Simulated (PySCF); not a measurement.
Property calculation of PH4 (charge +1)

The run: property calculation of PH4 (phosphonium), charge +1. Method and program: HF/STO-6G, RHF, dispersion D3(BJ), SMD solvent water (PySCF 2.14.0).

Some settings of this run were made unusual or wrong on purpose. The geometry comes from this level: GFN2-xTB.

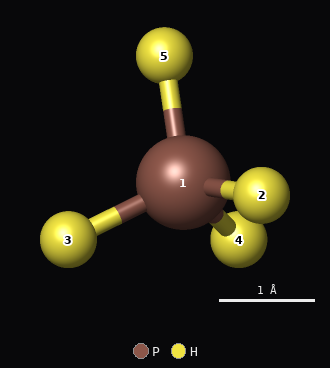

*The structure (ball-and-stick view, seen at a tilt; atoms are numbered from 1 in the order of the input).*

Bond lengths as drawn: H–P 1.38 Å.

## Input file (job.py)
```python
import numpy
from pyscf import gto, scf, lo, solvent

molecule = gto.Mole()
molecule.atom = 'start.xyz'
molecule.cart = True
molecule.max_memory = 1860
molecule.charge = 1
molecule.basis = 'sto-6g'
molecule.verbose = 4
molecule.build()

calc0 = scf.RHF(molecule)
calc0 = calc0.density_fit()
calc0 = calc0.SMD()
calc0.with_solvent.solvent = 'water'
calc0.init_guess = '1e'
calc0.disp = 'd3bj'
calc0.diis = False
calc0.max_cycle = 73
calc0.kernel()

e_tot = calc0.e_tot
print('E = %.10f Eh' % e_tot)
dip = calc0.dip_moment()
pop, q = calc0.mulliken_pop()
quad = calc0.quad_moment()
occ = calc0.mo_coeff[:, calc0.mo_occ > 0]
iaos = lo.vec_lowdin(lo.iao.iao(molecule, occ), calc0.get_ovlp())
c = iaos.T @ calc0.get_ovlp() @ occ
pop_iao, q_iao = scf.hf.mulliken_pop(lo.iao.reference_mol(molecule), (c * calc0.mo_occ[calc0.mo_occ > 0]) @ c.T, numpy.eye(c.shape[0]), verbose=0)
print('IAO charges', numpy.round(q_iao, 4))
```

## File start.xyz
```
5
H4P
P     -0.000020     0.000000     0.000050
H      1.357460    -0.061330     0.210450
H     -0.617320    -1.016050     0.691010
H     -0.261860    -0.133750    -1.343340
H     -0.478250     1.211140     0.441830
```

Launched with:
```bash
OMP_NUM_THREADS=1 python job.py
```

## Log
```
PySCF version 2.14.0

[INPUT] num. atoms = 5
[INPUT] num. electrons = 18
[INPUT] charge = 1
[INPUT] spin (= nelec alpha-beta = 2S) = 0
[INPUT] symmetry False subgroup None
[INPUT] Mole.unit = angstrom
[INPUT] Cartesian GTO integrals (6d 10f)
[INPUT] Symbol           X                Y                Z      unit          X                Y                Z       unit  Magmom
[INPUT]  1 P     -0.000020000000   0.000000000000   0.000050000000 AA   -0.000037794522   0.000000000000   0.000094486306 Bohr   0.0
[INPUT]  2 H      1.357460000000  -0.061330000000   0.210450000000 AA    2.565227625052  -0.115896903220   0.397692862915 Bohr   0.0
[INPUT]  3 H     -0.617320000000  -1.016050000000   0.691010000000 AA   -1.166565731217  -1.920056228864   1.305819649336 Bohr   0.0
[INPUT]  4 H     -0.261860000000  -0.133750000000  -1.343340000000 AA   -0.494843682979  -0.252750869161  -2.538544692173 Bohr   0.0
[INPUT]  5 H     -0.478250000000   1.211140000000   0.441830000000 AA   -0.903761519073   2.288722898506   0.834937693617 Bohr   0.0

nuclear repulsion = 24.5037951548301
number of shells = 9
number of NR pGTOs = 78
number of NR cGTOs = 13
basis = sto-6g
ecp = {}

******** <class 'pyscf.solvent._attach_solvent.SMDDFRHF'> ********
method = SMDDFRHF
initial guess = 1e
damping factor = 0
level_shift factor = 0
DIIS disabled
SCF conv_tol = 1e-09
SCF conv_tol_grad = None
SCF max_cycles = 73
direct_scf = False
******** <class 'pyscf.solvent.smd.SMD'> ********
sasa_ng = 590
eps = 78.355
frozen = False
---------- SMD solvent descriptors -------
n     = 1.3328
alpha = 0.82
beta  = 0.35
gamma = -1.0
phi   = -1.0
psi   = -1.0
--------------------- end ----------------
equilibrium_solvation = False
Set gradient conv threshold to 3.16228e-05
Initial guess from hcore.
  HOMO = -9.83091787585203  LUMO = -6.31190748544256  gap/eV = 95.75715
******** <class 'pyscf.df.df.DF'> ********
auxbasis = None
ETB for H: l = 0, exps = 0.200224856 * 2^n , n = 0..8
ETB for P: l = 0, exps = 0.2549622924 * 2^n , n = 0..15
ETB for P: l = 1, exps = 0.2549622924 * 2^n , n = 0..13
ETB for P: l = 2, exps = 0.2549622924 * 2^n , n = 0..11

WARN: Even tempered Gaussians are generated as DF auxbasis for  H P

SMD E_diel = -0.16206833180623
CDS correction = 0.004550810580128
Solvent Energy = -0.16206833180623
Calc dispersion correction with DFTD3.
Parameters: xc=hf, version=d3bj, atm=False
init E= -338.711201911767
  HOMO = -0.123110734110103  LUMO = 0.48425335169702  gap/eV = 16.52722
SMD E_diel = -0.122108769462768
CDS correction = 0.004550810580128
Solvent Energy = -0.122108769462768
cycle= 1 E= -341.791230911106  delta_E= -3.08  |g|= 0.351  |ddm|= 6.52
  HOMO = -0.593099423322282  LUMO = 0.414124993768248  gap/eV = 27.40797
SMD E_diel = -0.122015186173978
CDS correction = 0.004550810580128
Solvent Energy = -0.122015186173978
cycle= 2 E= -341.804042133206  delta_E= -0.0128  |g|= 0.0236  |ddm|= 0.194
  HOMO = -0.590829351720181  LUMO = 0.420567013131632  gap/eV = 27.52150
SMD E_diel = -0.122044607928286
CDS correction = 0.004550810580128
Solvent Energy = -0.122044607928286
cycle= 3 E= -341.804251267562  delta_E= -0.000209  |g|= 0.00466  |ddm|= 0.0383
  HOMO = -0.591980211315869  LUMO = 0.420545845417441  gap/eV = 27.55224
SMD E_diel = -0.122043628632132
CDS correction = 0.004550810580128
Solvent Energy = -0.122043628632132
cycle= 4 E= -341.804260925129  delta_E= -9.66e-06  |g|= 0.00106  |ddm|= 0.00807
  HOMO = -0.592029782668586  LUMO = 0.420701897099253  gap/eV = 27.55783
SMD E_diel = -0.122043366253201
CDS correction = 0.004550810580128
Solvent Energy = -0.122043366253201
cycle= 5 E= -341.804261453678  delta_E= -5.29e-07  |g|= 0.000248  |ddm|= 0.0019
  HOMO = -0.592041337648534  LUMO = 0.420737910100974  gap/eV = 27.55913
SMD E_diel = -0.122043282431208
CDS correction = 0.004550810580128
Solvent Energy = -0.122043282431208
cycle= 6 E= -341.804261482968  delta_E= -2.93e-08  |g|= 5.83e-05  |ddm|= 0.000446
  HOMO = -0.592043474358902  LUMO = 0.420746801759705  gap/eV = 27.55943
SMD E_diel = -0.122043262010714
CDS correction = 0.004550810580128
Solvent Energy = -0.122043262010714
cycle= 7 E= -341.804261484593  delta_E= -1.62e-09  |g|= 1.37e-05  |ddm|= 0.000105
  HOMO = -0.592043961886601  LUMO = 0.42074890511859  gap/eV = 27.55950
SMD E_diel = -0.122043257124296
CDS correction = 0.004550810580128
Solvent Energy = -0.122043257124296
cycle= 8 E= -341.804261484683  delta_E= -8.95e-11  |g|= 3.23e-06  |ddm|= 2.48e-05
  HOMO = -0.59204407481236  LUMO = 0.420749401849339  gap/eV = 27.55951
```

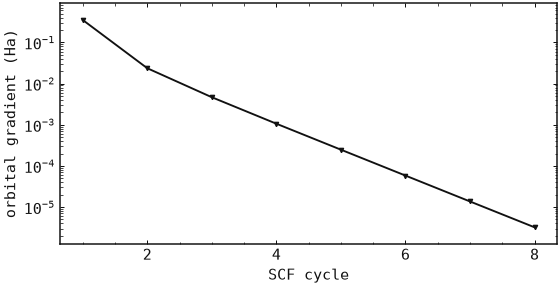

*Convergence of the self-consistent field: orbital gradient against the SCF cycle.*

The residual falls at every step.

```
SMD E_diel = -0.122043255969532
CDS correction = 0.004550810580128
Solvent Energy = -0.122043255969532
Extra cycle  E= -341.804261484689  delta_E= -6.14e-12  |g|= 7.61e-07  |ddm|= 5.83e-06
converged SCF energy = -341.804261484689
E = -341.8042614847 Eh

WARN: System has nonzero charge 1; the dipole moment is origin-dependent.
Location of origin: [0. 0. 0.]

Dipole moment(X, Y, Z, Debye): -0.00019,  0.00006, -0.00013
 ** Mulliken pop  **
pop of  0  P 1s           1.99988
pop of  0  P 2s           1.99075
pop of  0  P 3s           1.39545
pop of  0  P 2px          1.97802
pop of  0  P 2py          1.97802
pop of  0  P 2pz          1.97802
pop of  0  P 3px          0.98810
pop of  0  P 3py          0.98810
pop of  0  P 3pz          0.98814
pop of  1  H 1s           0.92890
pop of  2  H 1s           0.92890
pop of  3  H 1s           0.92883
pop of  4  H 1s           0.92888
 ** Mulliken atomic charges  **
charge of    0P =      0.71552
charge of    1H =      0.07110
charge of    2H =      0.07110
charge of    3H =      0.07117
charge of    4H =      0.07112
Traceless quadrupole moment (Debye*A):

IAO charges [0.7523 0.0619 0.0619 0.062  0.0619]
```

## What the run reported

- outcome: converged
- total energy: −341.804261 hartree
- dispersion energy: −0.021665 hartree
- solvation energy: −0.122043 hartree
- basis functions: 13
- HOMO: −16.11 eV
- LUMO: 11.45 eV
- hardware: 1 thread of AMD EPYC (Zen 3), 192 GiB of memory available, shared host
- wall time: 6 s
- peak memory: 0.33 GiB

## What went wrong

Some settings of this run were drawn to be unusual or wrong (tied set to false; solver set to none (from DIIS); guess set to 1e (from minao); max_iter set to 73). It converged; results that depend on the unusual settings are not reference values.
